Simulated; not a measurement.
# KYSe$_{2}$: geometry relaxation (part 1 of 2)

System: KYSe$_{2}$ (4 atoms in the cell).
Method: DFT PBEsol, scalar-relativistic, plane waves, PAW, no spin polarisation.

The structure was built on a prototype by a generator; it need not be a known phase.

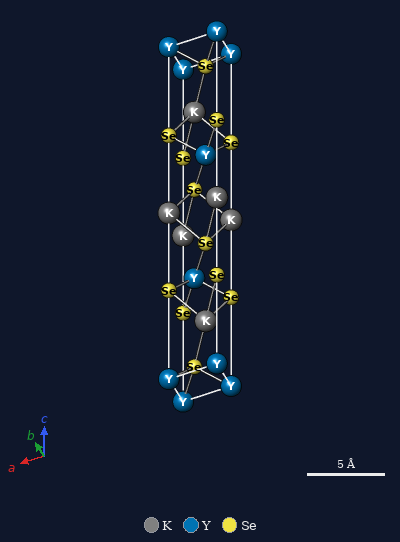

*The input geometry (ball-and-stick view of the cell 3 times as large as that of the calculation, set on its symmetry axes, seen at an oblique angle). An atom can appear more than once, as a periodic image.*

Near neighbours in the periodic cell (some may lie outside the picture): K has 6 Se at 3.37 Å; Y has 6 Se at 2.90 Å; Se has 3 K at 3.37 Å and 3 Y at 2.90 Å.

The input
```yaml
crystal:
  lattice:
    - [2.1242723744, 1.2264492272, 7.7119193365]
    - [-2.1242723744, 1.2264492272, 7.7119193365]
    - [0.0, -2.4528984543, 7.7119193365]
  atoms:
    - { symbol: K, position: [0.5, 0.5, 0.5] }
    - { symbol: "Y", position: [0.0, 0.0, 0.0] }
    - { symbol: Se, position: [0.2667, 0.2667, 0.2667] }
    - { symbol: Se, position: [0.7333, 0.7333, 0.7333] }
basis:
  ecutwfc: 420
  ecutrho_ratio: 4
kpoints:
  mp_grid: { grid: [10, 10, 10] }
hamiltonian:
  xc: pbesol
scf:
  occupations: { method: gaussian, width: 0.05 }
output:
  forces: true
  stress: true
  eigenvalues: true
relax:
  f_tol: 0.01
  max_steps: 60
  cell: { stress_tol: 0.04 }
```

Launched with:
```bash
dft run input.yaml --threads 4 --pin off --max-ram 8192MiB --backend cpu --events-out ev --progress --plain --runs-dir out
```

Log
```
basis.fft_grid_basis auto: the FFT boxes are laid along the combinations [[1, 0, -1], [0, 1, -1], [0, 0, 1]] of the cell's own vectors, 4.249, 4.249 and 8.093 Å long. The dense box has 30×30×60 points. Along the cell's own vectors, as sized, it would have 60×60×60, 4.00 times as many. Of the 12 symmetry operations that the crystal satisfies within crystal.symmetry.tolerance (time reversal apart; of a slab, those that keep its plane) the dense box along the cell's own vectors carries 12, and the one as laid loses 8 of those. basis.fft_grid_basis: typed keeps the cell's own vectors: state it where this run's energies or levels are differenced outside the engine with another run's, or held beside a run that keeps those vectors.
Engine: dft, aarch64-unknown-linux-gnu
Pseudopotentials: kind: paw
Pseudopotential: K, paw, valence charge 9, recommended cutoff 420 eV (normal), K.paw
Pseudopotential: Y, paw, valence charge 11, recommended cutoff 420 eV (normal), Y.paw
Pseudopotential: Se, paw, valence charge 16, recommended cutoff 420 eV (normal), Se.paw
Functional definition: PBEsol
  exchange = pbesol_x
  correlation = pbesol_c
Crystal: 4 atoms, lattice volume = 120.552 Å³
Basis set: ecut = 420 eV, 2341 PW (Γ), FFT grids on a1−a3, a2−a3, a3, exchange–correlation on 60×60×120 points (8 copies of the dense FFT grid, shifted against one another)
Bands: 32, of which v1, the nominal top of the filled ones, is band 26 counted from 1 (25 counted from 0)
Symmetry: 12 space group operations
Space group: R-3m (ITA 166), of the structure as read, at distance tolerance 4.9e-5 Å
k-points: 116 of 1000
Non-local potential: K, projectors of the file, l = 0: 3, l = 1: 2, l = 2: 2
Non-local potential: Y, projectors of the file, l = 0: 3, l = 1: 2, l = 2: 2, l = 3: 1
Non-local potential: Se, projectors of the file, l = 0: 2, l = 1: 2, l = 2: 3, l = 3: 1
PAW form: soft (Blöchl's): semilocal exchange-correlation on the pseudo side does not see the compensation charge
PAW frozen core: K, regenerated for the run's functional, and the local potential with it (the file was generated under x = pbe(κ = 0.804, μ = 0.2195149727645171), c = pbe(β = 0.06672455060314922))
PAW frozen core: Y, regenerated for the run's functional, and the local potential with it (the file was generated under x = pbe(κ = 0.804, μ = 0.2195149727645171), c = pbe(β = 0.06672455060314922))
PAW frozen core: Se, regenerated for the run's functional, and the local potential with it (the file was generated under x = pbe(κ = 0.804, μ = 0.2195149727645171), c = pbe(β = 0.06672455060314922))
PAW one-centre angular grid: K, 110 points (default); XC on 64 Gauss nodes
PAW one-centre angular grid: Y, 590 points (default); XC on 64 Gauss nodes
PAW one-centre angular grid: Se, 590 points (default); XC on 64 Gauss nodes
Initial density: superposition of atomic densities (neutral atoms: chi_scale 0, normalization atom), corrected by the library's trained network
Initial wavefunctions: pseudopotential atomic-orbital guess
Functional: x = pbesol(κ = 0.804, μ = 0.12345679012345678), c = pbesol(β = 0.046)
SCF iter   1: F=—  HF=-16166.565920 eV  |F-HF|=—  |Δ(HF+E_count)|=         —  Δρ=2.78e-3  dr2=1.56e-2  ethr=1.77e-3  ⟨swp⟩=6.4  Hψ=15809  notcnv=0
preconditioner: auto → Resta (q_TF=auto, 2.372 Å⁻¹)  ε∞=3.3  [insulator: Δε(μ)=1.910 eV  Ē_g=10.558 eV  σ=0.050 eV  W_gap=1.00  n_scr=28 (ndim 8)  ℏωp=15.9 eV  f_vac=0.084  D(μ)=0.00/eV (n_scr^D=0)  ε∞_Penn≈3.3]
SCF iter   2: F=—  HF=-16166.560872 eV  |F-HF|=—  |Δ(HF+E_count)|=   5.05e-3  Δρ=1.18e-3  dr2=1.83e-3  ethr=3.00e-5  ⟨swp⟩=2.0  Hψ=5765  notcnv=0  defer=67
SCF iter   3: F=—  HF=-16166.560698 eV  |F-HF|=—  |Δ(HF+E_count)|=   1.73e-4  Δρ=4.90e-4  dr2=2.99e-4  ethr=3.52e-6  ⟨swp⟩=2.6  Hψ=5225  notcnv=0  defer=67
SCF iter   4: F=—  HF=-16166.560743 eV  |F-HF|=—  |Δ(HF+E_count)|=   4.47e-5  Δρ=9.46e-5  dr2=1.07e-5  ethr=5.75e-7  ⟨swp⟩=2.0  Hψ=4427  notcnv=0  defer=67
SCF iter   5: F=—  HF=-16166.560754 eV  |F-HF|=—  |Δ(HF+E_count)|=   1.10e-5  Δρ=2.81e-5  dr2=1.22e-6  ethr=2.06e-8  ⟨swp⟩=2.0  Hψ=6545  notcnv=0  defer=67
SCF iter   6: F=—  HF=-16166.560755 eV  |F-HF|=—  |Δ(HF+E_count)|=   1.19e-6  Δρ=1.08e-5  dr2=1.35e-7  ethr=2.34e-9  ⟨swp⟩=2.0  Hψ=6545  notcnv=0  defer=67
SCF iter   7: F=-16166.560756 eV  HF=-16166.560756 eV  |F-HF|=1.34e-8  |Δ(HF+E_count)|=   3.16e-7  Δρ=2.11e-6  dr2=9.97e-9  ethr=1.92e-10  ⟨swp⟩=8.2  Hψ=14747  notcnv=0
SCF 1 converged in 7 iterations: F = -16166.560756 eV  dr2 = 9.97e-9
  greatest PAW one-centre occupation: 1.000 electrons in one spin orbital (limit 2), on the Se atom at site 3 (counted from 0), in its partial waves of l = 2
relax step   1: F+E_penalty+E_count = -16166.56075559 eV  Δ(F+E_penalty+E_count) = +0.000e0 eV  max|allowed force component| = 2.383e-2 eV/Å  Δτ_max = 0.0000 Å  P = -2.344 GPa  Ω = 120.552 Å³  (7 SCF iters, dr2 threshold 1.00e-7 eV, accepted)
Crystal: 4 atoms, lattice volume = 112.943 Å³
Basis set: ecut = 420 eV, 2197 PW (Γ), FFT grids on a1−a3, a2−a3, a3, exchange–correlation on 60×60×120 points (8 copies of the dense FFT grid, shifted against one another)
Initial density: handed on by an earlier stage of this run
Initial wavefunctions: those handed on with the density
iter 1 solved again at ethr=4.61e-5 eV; its pass at ethr=3.10e-3 eV (dr2=2.40e-2 eV) is discarded
SCF iter   1: F=—  HF=-16166.624428 eV  |F-HF|=—  |Δ(HF+E_count)|=         —  Δρ=3.17e-3  dr2=2.37e-2  ethr=4.61e-5  ⟨swp⟩=1.2  Hψ=18564  notcnv=0
preconditioner: auto → Resta (q_TF=auto, 2.397 Å⁻¹)  ε∞=3.3  [insulator: Δε(μ)=1.732 eV  Ē_g=10.762 eV  σ=0.050 eV  W_gap=1.00  n_scr=28 (ndim 8)  ℏωp=16.4 eV  f_vac=0.066  D(μ)=0.00/eV (n_scr^D=0)  ε∞_Penn≈3.3]
SCF iter   2: F=—  HF=-16166.618111 eV  |F-HF|=—  |Δ(HF+E_count)|=   6.32e-3  Δρ=1.16e-3  dr2=1.83e-3  ethr=4.56e-5  ⟨swp⟩=2.1  Hψ=5107  notcnv=0
SCF iter   3: F=—  HF=-16166.617584 eV  |F-HF|=—  |Δ(HF+E_count)|=   5.26e-4  Δρ=5.35e-4  dr2=3.59e-4  ethr=3.52e-6  ⟨swp⟩=2.6  Hψ=6591  notcnv=0
SCF iter   4: F=—  HF=-16166.617572 eV  |F-HF|=—  |Δ(HF+E_count)|=   1.25e-5  Δρ=1.46e-4  dr2=3.35e-5  ethr=6.90e-7  ⟨swp⟩=2.7  Hψ=6724  notcnv=0
SCF iter   5: F=—  HF=-16166.617573 eV  |F-HF|=—  |Δ(HF+E_count)|=   1.42e-6  Δρ=5.23e-5  dr2=3.54e-6  ethr=6.44e-8  ⟨swp⟩=2.0  Hψ=6728  notcnv=0
SCF iter   6: F=-16166.617577 eV  HF=-16166.617576 eV  |F-HF|=2.64e-7  |Δ(HF+E_count)|=   3.07e-6  Δρ=1.21e-5  dr2=3.30e-7  ethr=7.69e-10  ⟨swp⟩=6.1  Hψ=17202  notcnv=0
SCF 2 converged in 6 iterations: F = -16166.617577 eV  dr2 = 3.30e-7
relax step   2: F+E_penalty+E_count = -16166.61757675 eV  Δ(F+E_penalty+E_count) = -5.682e-2 eV  max|allowed force component| = 2.307e-1 eV/Å  Δτ_max = 0.0184 Å  P = +0.310 GPa  Ω = 112.943 Å³  energy of the carried Pulay correction = +2.976e-4 eV  (6 SCF iters, dr2 threshold 4.00e-7 eV, accepted)
Crystal: 4 atoms, lattice volume = 112.069 Å³
Basis set: ecut = 420 eV, 2185 PW (Γ), FFT grids on a1−a3, a2−a3, a3, exchange–correlation on 60×60×120 points (8 copies of the dense FFT grid, shifted against one another)
iter 1 solved again at ethr=2.28e-5 eV; its pass at ethr=3.10e-3 eV (dr2=1.19e-2 eV) is discarded
SCF iter   1: F=—  HF=-16166.628195 eV  |F-HF|=—  |Δ(HF+E_count)|=         —  Δρ=4.10e-3  dr2=1.17e-2  ethr=2.28e-5  ⟨swp⟩=2.1  Hψ=16971  notcnv=0
preconditioner: auto → Resta (q_TF=auto, 2.401 Å⁻¹)  ε∞=3.3  [insulator: Δε(μ)=1.736 eV  Ē_g=10.770 eV  σ=0.050 eV  W_gap=1.00  n_scr=28 (ndim 8)  ℏωp=16.5 eV  f_vac=0.060  D(μ)=0.00/eV (n_scr^D=0)  ε∞_Penn≈3.3]
SCF iter   2: F=—  HF=-16166.624150 eV  |F-HF|=—  |Δ(HF+E_count)|=   4.04e-3  Δρ=1.81e-3  dr2=1.92e-3  ethr=2.25e-5  ⟨swp⟩=2.0  Hψ=5154  notcnv=0
SCF iter   3: F=—  HF=-16166.623524 eV  |F-HF|=—  |Δ(HF+E_count)|=   6.26e-4  Δρ=2.88e-4  dr2=3.80e-5  ethr=3.69e-6  ⟨swp⟩=2.0  Hψ=7066  notcnv=0
SCF iter   4: F=—  HF=-16166.623562 eV  |F-HF|=—  |Δ(HF+E_count)|=   3.76e-5  Δρ=9.11e-5  dr2=6.56e-6  ethr=7.31e-8  ⟨swp⟩=2.0  Hψ=6728  notcnv=0
SCF iter   5: F=-16166.623564 eV  HF=-16166.623564 eV  |F-HF|=9.42e-9  |Δ(HF+E_count)|=   2.37e-6  Δρ=1.19e-5  dr2=1.28e-7  ethr=7.69e-10  ⟨swp⟩=4.2  Hψ=16104  notcnv=0
SCF 3 converged in 5 iterations: F = -16166.623564 eV  dr2 = 1.28e-7
relax step   3: F+E_penalty+E_count = -16166.62356391 eV  Δ(F+E_penalty+E_count) = -5.987e-3 eV  max|allowed force component| = 1.362e-1 eV/Å  Δτ_max = 0.0551 Å  P = -0.139 GPa  Ω = 112.069 Å³  energy of the carried Pulay correction = +3.331e-4 eV  (5 SCF iters, dr2 threshold 4.00e-7 eV, accepted)
Crystal: 4 atoms, lattice volume = 112.416 Å³
Basis set: ecut = 420 eV, 2191 PW (Γ), FFT grids on a1−a3, a2−a3, a3, exchange–correlation on 60×60×120 points (8 copies of the dense FFT grid, shifted against one another)
iter 1 solved again at ethr=3.88e-6 eV; its pass at ethr=3.10e-3 eV (dr2=2.02e-3 eV) is discarded
SCF iter   1: F=—  HF=-16166.627468 eV  |F-HF|=—  |Δ(HF+E_count)|=         —  Δρ=1.46e-3  dr2=1.89e-3  ethr=3.88e-6  ⟨swp⟩=2.2  Hψ=18027  notcnv=0
preconditioner: auto → Resta (q_TF=auto, 2.399 Å⁻¹)  ε∞=3.3  [insulator: Δε(μ)=1.787 eV  Ē_g=10.768 eV  σ=0.050 eV  W_gap=1.00  n_scr=28 (ndim 8)  ℏωp=16.4 eV  f_vac=0.063  D(μ)=0.00/eV (n_scr^D=0)  ε∞_Penn≈3.3]
SCF iter   2: F=—  HF=-16166.626902 eV  |F-HF|=—  |Δ(HF+E_count)|=   5.66e-4  Δρ=6.26e-4  dr2=2.28e-4  ethr=3.63e-6  ⟨swp⟩=2.0  Hψ=4549  notcnv=0
SCF iter   3: F=—  HF=-16166.626836 eV  |F-HF|=—  |Δ(HF+E_count)|=   6.59e-5  Δρ=1.56e-4  dr2=1.61e-5  ethr=4.39e-7  ⟨swp⟩=2.0  Hψ=5128  notcnv=0
SCF iter   4: F=—  HF=-16166.626842 eV  |F-HF|=—  |Δ(HF+E_count)|=   5.69e-6  Δρ=4.01e-5  dr2=2.02e-6  ethr=3.11e-8  ⟨swp⟩=2.0  Hψ=6728  notcnv=0
SCF iter   5: F=-16166.626841 eV  HF=-16166.626841 eV  |F-HF|=5.53e-9  |Δ(HF+E_count)|=   4.37e-7  Δρ=1.74e-5  dr2=3.43e-7  ethr=7.69e-10  ⟨swp⟩=5.4  Hψ=16396  notcnv=0
SCF 4 converged in 5 iterations: F = -16166.626841 eV  dr2 = 3.43e-7
relax step   4: F+E_penalty+E_count = -16166.62684120 eV  Δ(F+E_penalty+E_count) = -3.277e-3 eV  max|allowed force component| = 6.867e-4 eV/Å  Δτ_max = 0.0190 Å  P = -0.027 GPa  Ω = 112.416 Å³  energy of the carried Pulay correction = +3.190e-4 eV  (5 SCF iters, dr2 threshold 4.00e-7 eV, accepted)
Basis set: ecut = 420 eV, 2191 PW (Γ), FFT grids on a1−a3, a2−a3, a3, exchange–correlation on 60×60×108 points (8 copies of the dense FFT grid, shifted against one another)
Initial wavefunctions: pseudopotential atomic-orbital guess (no wavefunctions were taken with the density)
iter 1 solved again at ethr=2.85e-8 eV; its pass at ethr=3.10e-3 eV (dr2=1.48e-5 eV) is discarded
SCF iter   1: F=—  HF=-16166.626504 eV  |F-HF|=—  |Δ(HF+E_count)|=         —  Δρ=3.06e-5  dr2=4.04e-7  ethr=2.85e-8  ⟨swp⟩=3.2  Hψ=26303  notcnv=0
preconditioner: auto → Resta (q_TF=auto, 2.399 Å⁻¹)  ε∞=3.3  [insulator: Δε(μ)=1.787 eV  Ē_g=10.766 eV  σ=0.050 eV  W_gap=1.00  n_scr=28 (ndim 8)  ℏωp=16.4 eV  f_vac=0.063  D(μ)=0.00/eV (n_scr^D=0)  ε∞_Penn≈3.3]
SCF iter   2: F=—  HF=-16166.626506 eV  |F-HF|=—  |Δ(HF+E_count)|=   2.29e-6  Δρ=1.80e-5  dr2=2.01e-7  ethr=7.76e-10  ⟨swp⟩=2.0  Hψ=6728  notcnv=0
SCF iter   3: F=—  HF=-16166.626507 eV  |F-HF|=—  |Δ(HF+E_count)|=   1.26e-7  Δρ=7.14e-6  dr2=4.81e-8  ethr=3.86e-10  ⟨swp⟩=2.0  Hψ=4383  notcnv=0
SCF iter   4: F=—  HF=-16166.626507 eV  |F-HF|=—  |Δ(HF+E_count)|=   2.20e-8  Δρ=1.39e-6  dr2=4.26e-9  ethr=9.24e-11  ⟨swp⟩=2.0  Hψ=4408  notcnv=0
SCF iter   5: F=—  HF=-16166.626507 eV  |F-HF|=—  |Δ(HF+E_count)|=   1.53e-9  Δρ=4.73e-7  dr2=4.71e-10  ethr=8.19e-12  ⟨swp⟩=2.0  Hψ=5249  notcnv=0
SCF iter   6: F=-16166.626507 eV  HF=-16166.626507 eV  |F-HF|=3.64e-12  |Δ(HF+E_count)|=  1.66e-10  Δρ=1.01e-7  dr2=2.01e-11  ethr=1.00e-12  ⟨swp⟩=4.0  Hψ=17784  notcnv=0
SCF 5 converged in 6 iterations: F = -16166.626507 eV  dr2 = 2.01e-11
relax step   5: F+E_penalty+E_count = -16166.62650657 eV  Δ(F+E_penalty+E_count) = +3.346e-4 eV  max|allowed force component| = 1.109e-3 eV/Å  Δτ_max = 0.0000 Å  P = -0.026 GPa  Ω = 112.416 Å³  stress off target by 2.72e-2 GPa  SCF on the basis re-selected at this cell (its energy is not comparable with the rows above)  (6 SCF iters)
```

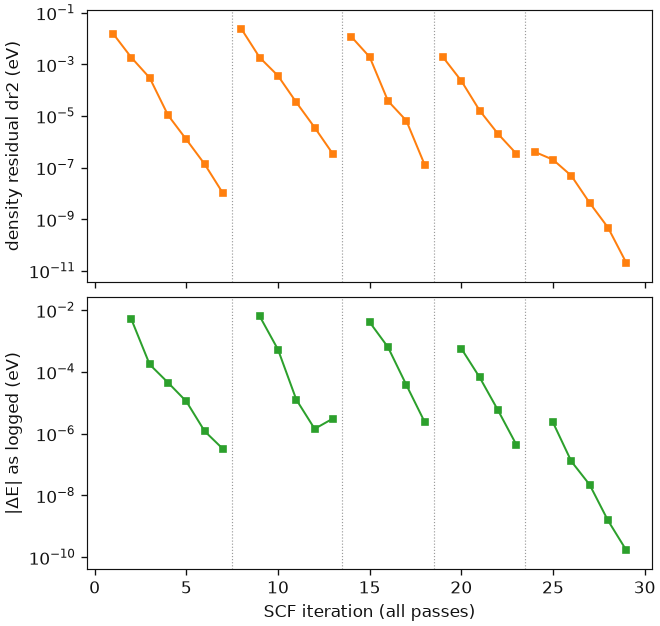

*Convergence of the self-consistent field: density residual dr2 and size of the energy change against the SCF iteration. The dotted lines part the SCF passes of the relaxation: geometry steps, rejected trials and re-solves on a re-selected basis.*

The 5 passes take 5 to 7 iterations each, 29 in all.

The PBEsol cell relaxation behind this (4 atoms in its input) took 32 s of wall time on 4 threads of Arm Neoverse V1, with a peak memory of 0.69 GiB. The host was shared, so the time is rough. The program was a development build.
